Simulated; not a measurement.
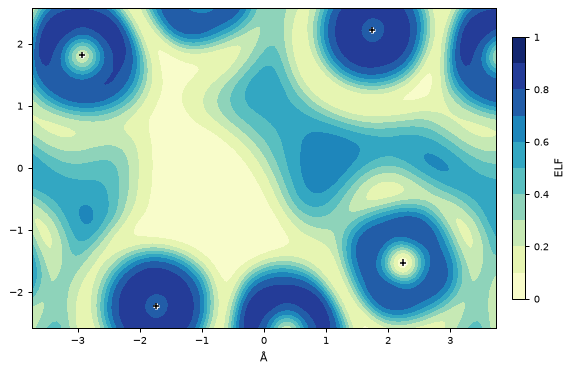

The ELF on a plane through atoms (crosses mark nuclei in the plane).

Computed with DFT PBE, scalar-relativistic, plane waves, PAW.

Candidates:
A. Si₄S, a = 3.63 Å, b = 3.89 Å, c = 15.34 Å, α = 90.00°, β = 90.00°, γ = 90.00°. Space group Pmma; a generated structure, not necessarily the stable one; changed on purpose from its base cell (volume × 0.94, shape and atoms relaxed).
B. HfNb₃O₃, a = 6.78 Å, b = 6.69 Å, c = 5.53 Å, α = 90.00°, β = 126.55°, γ = 90.00°. Space group Cm; a cell that goes back to a database of computed crystals (as listed there, or changed since), not necessarily the ambient phase; a generated structure, not necessarily the stable one; changed on purpose from its base cell (volume × 0.97, shape and atoms relaxed); computed pressure about 4 GPa in this cell; computed without spin polarisation.
C. Ti₂RuC₃, a = 3.11 Å, b = 3.11 Å, c = 7.22 Å, α = 90.00°, β = 90.00°, γ = 120.00°. Space group P-3m1; a generated structure, not necessarily the stable one; computed without spin polarisation.

Which system is this?

Answer. Candidate B: HfNb₃O₃ on the (010) plane of the conventional cell, which holds Hf, Nb and O.

Wall times: PBE cell relaxation (6 atoms), 31 s; PBE fixed-volume relaxation (2 runs, 7 to 10 atoms), 4.4 to 9.9 min each. They ran on one thread of Intel Xeon at 2.7 GHz. The times give a sense of scale, and aren't a controlled comparison. The hosts were shared, and the program was a development build.
